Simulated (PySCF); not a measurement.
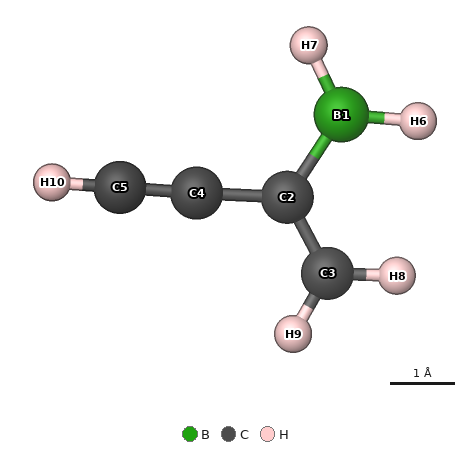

Figure 1. The structure (ball-and-stick view, seen on its broad side; atoms are numbered from 1 in the order of the input). Bond lengths as drawn: B–C 1.55 Å, B–H 1.21 Å, C–C 1.21 to 1.43 Å and C–H 1.07 to 1.10 Å.

# C4H5B: a changed input and its effect

System: C4H5B.
Method of run 1: TDDFT PBE0/def2-TZVP, vertical, gas phase, core orbitals frozen in the response (PySCF 2.14.0).

The geometry comes from this level: PBE0-D3(BJ)/def2-SVP. Text and figures count atoms from 1; the logs count them from 0 in places.

Input file, run 1:
```
{"job": {"kind": "uv", "xc": "PBE0", "basis": "def2-TZVP"}, "charge": 0, "multiplicity": 1}
B     -1.014684     1.226969     0.382288
C     -0.262867    -0.087448     0.032980
C     -0.936344    -1.262365     0.110121
C      1.115192    -0.058014    -0.350939
C      2.284023    -0.000417    -0.672923
H     -2.185229     1.159219     0.677961
H     -0.452607     2.294078     0.368001
H     -1.989863    -1.271277     0.401003
H     -0.463404    -2.225349    -0.109801
H      3.318752     0.051266    -0.956602
```

The first line tells a small driver script what to run in PySCF; the rest is the geometry in Å.

Command:
```bash
OMP_NUM_THREADS=1 python <driver script> task.json out
```

Hardware: 1 CPU thread, shared host.

Output (run 1):
```
coarse grid: 8536 points
cycle   1  E = -179.9725392089  dE =  4.205e-01  |g| = 3.354e-01  |ddm| = 3.015e+00
cycle   2  E = -179.9743592913  dE = -1.820e-03  |g| = 3.147e-01  |ddm| = 7.312e-01
cycle   3  E = -180.0007149866  dE = -2.636e-02  |g| = 1.049e-01  |ddm| = 3.433e-01
cycle   4  E = -180.0034791245  dE = -2.764e-03  |g| = 3.289e-02  |ddm| = 8.701e-02
cycle   5  E = -180.0037491714  dE = -2.700e-04  |g| = 6.290e-03  |ddm| = 2.803e-02
cycle   6  E = -180.0037584588  dE = -9.287e-06  |g| = 3.441e-03  |ddm| = 8.035e-03
cycle   7  E = -180.0037611940  dE = -2.735e-06  |g| = 1.247e-03  |ddm| = 2.737e-03
final grid: 82904 points
cycle   8  E = -179.9942575097  dE = -3.339e-05  |g| = 5.964e-03  |ddm| = 1.270e-01
cycle   9  E = -179.9942444534  dE =  1.306e-05  |g| = 9.115e-03  |ddm| = 1.222e-02
cycle  10  E = -179.9942653068  dE = -2.085e-05  |g| = 2.643e-03  |ddm| = 6.561e-03
cycle  11  E = -179.9942670376  dE = -1.731e-06  |g| = 2.724e-04  |ddm| = 1.608e-03
cycle  12  E = -179.9942670507  dE = -1.306e-08  |g| = 1.490e-04  |ddm| = 3.610e-04
cycle  13  E = -179.9942670567  dE = -6.022e-09  |g| = 4.955e-05  |ddm| = 1.311e-04
cycle  14  E = -179.9942670573  dE = -6.212e-10  |g| = 7.843e-06  |ddm| = 3.915e-05
converged SCF energy = -179.9942670573

Static polarisability (au): isotropic 62.174, principal 35.764 62.691 88.066

Singlet excitations
state   eV       nm        f      main configurations
  1   4.1228    300.7   0.00021   H-1->L 0.98
  2   4.3394    285.7   0.08502   H->L 0.96
  3   5.3101    233.5   0.00059   H-2->L 0.98
  4   5.7827    214.4   0.00132   H-1->L+1 0.69, H-4->L 0.27
  5   5.9799    207.3   0.13475   H->L+1 0.79, H-1->L+2 0.14
  6   6.0955    203.4   0.00061   H-4->L 0.70, H-1->L+1 0.26
  7   6.5529    189.2   0.00008   H->L+2 0.93
  8   6.7382    184.0   0.17877   H-3->L 0.89
  9   7.6647    161.8   0.00173   H-2->L+1 0.90
 10   7.9231    156.5   0.01292   H-5->L 0.75, H-4->L+1 0.08

Triplet excitations (Tamm-Dancoff, eV): 2.7554 3.8975 4.7287 4.8422
```

For run 2 the input was changed thus:
```diff
-"xc": "PBE0"
-"basis": "def2-TZVP"
+"xc": "HF"
+"basis": "def2-SVPD"
+"ip": true
```

Predict how the results change.

The total energies belong to different models, so their difference says nothing on which is more stable or more accurate. The HOMO goes from −7.40 to −9.53 eV. The LUMO goes from −2.41 to 1.31 eV. The dipole moment goes from 1.16 to 1.24 D. The lowest excitation goes from 4.12 to 5.35 eV. The strongest computed line goes from 6.74 to 8.26 eV (the strongest in each run, whichever transition that is). The method changes from PBE0 to HF. The SCF takes 12 iterations against 14. The basis functions go from 185 to 140.

Output (run 2):
```
final grid: 82904 points
cycle   1  E = -178.7648136269  dE =  7.810e-01  |g| = 4.018e-01  |ddm| = 6.268e+00
cycle   2  E = -178.8279174630  dE = -6.310e-02  |g| = 1.324e-01  |ddm| = 1.578e+00
cycle   3  E = -178.8334522838  dE = -5.535e-03  |g| = 6.568e-02  |ddm| = 9.048e-01
cycle   4  E = -178.8347764684  dE = -1.324e-03  |g| = 1.495e-02  |ddm| = 2.236e-01
cycle   5  E = -178.8348389119  dE = -6.244e-05  |g| = 4.371e-03  |ddm| = 6.289e-02
cycle   6  E = -178.8348457041  dE = -6.792e-06  |g| = 9.750e-04  |ddm| = 1.525e-02
cycle   7  E = -178.8348463648  dE = -6.606e-07  |g| = 4.109e-04  |ddm| = 4.237e-03
cycle   8  E = -178.8348464575  dE = -9.275e-08  |g| = 1.217e-04  |ddm| = 1.568e-03
cycle   9  E = -178.8348464744  dE = -1.692e-08  |g| = 5.607e-05  |ddm| = 5.526e-04
cycle  10  E = -178.8348464790  dE = -4.607e-09  |g| = 2.440e-05  |ddm| = 2.922e-04
cycle  11  E = -178.8348464801  dE = -1.097e-09  |g| = 9.838e-06  |ddm| = 1.281e-04
cycle  12  E = -178.8348464803  dE = -1.797e-10  |g| = 3.954e-06  |ddm| = 5.694e-05
converged SCF energy = -178.8348464803

Static polarisability (au): isotropic 62.123, principal 39.563 61.628 85.179

Singlet excitations
state   eV       nm        f      main configurations
  1   5.3535    231.6   0.00026   H-1->L 0.44, H-1->L+4 0.34
  2   5.3947    229.8   0.23865   H->L 0.77, H->L+4 0.10
  3   6.1838    200.5   0.00087   H->L+7 0.33, H->L+8 0.20
  4   6.5035    190.6   0.06875   H->L+4 0.33, H->L 0.14, H-1->L+7 0.11
  5   6.5535    189.2   0.00519   H-3->L 0.70
  6   6.6847    185.5   0.00256   H-4->L 0.36, H-1->L+4 0.21, H-1->L 0.14
  7   7.4245    167.0   0.00037   H->L+1 0.56, H->L+2 0.27
  8   8.1976    151.2   0.00084   H-4->L 0.43, H-1->L 0.25, H-1->L+4 0.12
  9   8.2585    150.1   0.27799   H->L+4 0.33, H-2->L 0.28, H-2->L+4 0.10
 10   8.2875    149.6   0.19226   H-1->L+1 0.36, H-1->L+2 0.31, H-1->L+3 0.11

Triplet excitations (Tamm-Dancoff, eV): 2.6229 4.6606 5.0324 5.4822
Vertical ionisation energy (delta-SCF) = 8.2785 eV
```

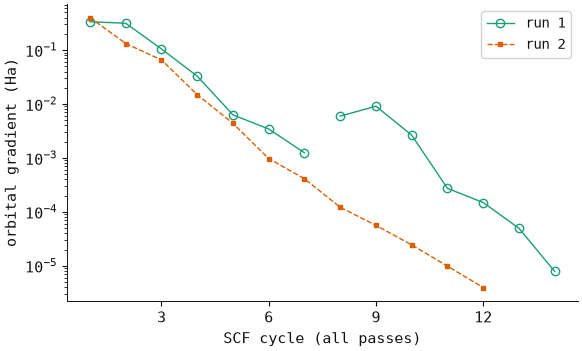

Figure 2. Convergence of the two runs: orbital gradient against the SCF cycle. A break in a curve parts two SCF passes (coarse and final grid). Run 1 takes 14 cycles in all, and run 2 takes 12.

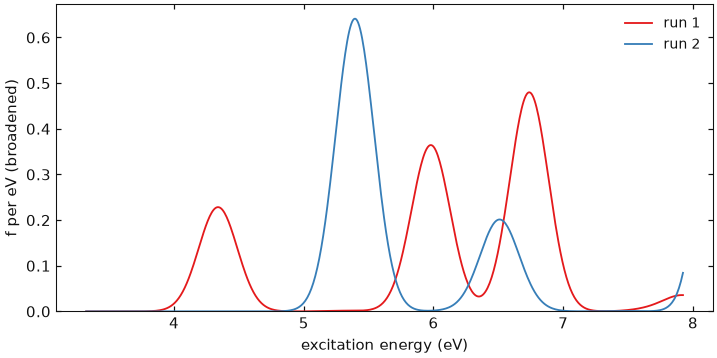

Figure 3. Absorption of the two runs from their computed states, each broadened by a Gaussian of 0.35 eV full width; the range ends where the shorter list of states ends.

The two runs side by side:

```csv
quantity,run 1,run 2
outcome,converged,converged
total energy (hartree),−179.994267,−178.834846
HOMO (eV),−7.40,−9.53
LUMO (eV),−2.41,1.31
dipole moment (D),1.16,1.24
lowest excitation (eV),4.12,5.35
SCF iterations,14,12
strongest computed line (eV),6.74,8.26
basis functions,185,140
wall time (shared host),17 s,10 s
```

Hardware for the timed runs behind this: one thread of Arm Neoverse V1. The machines were shared with other jobs.
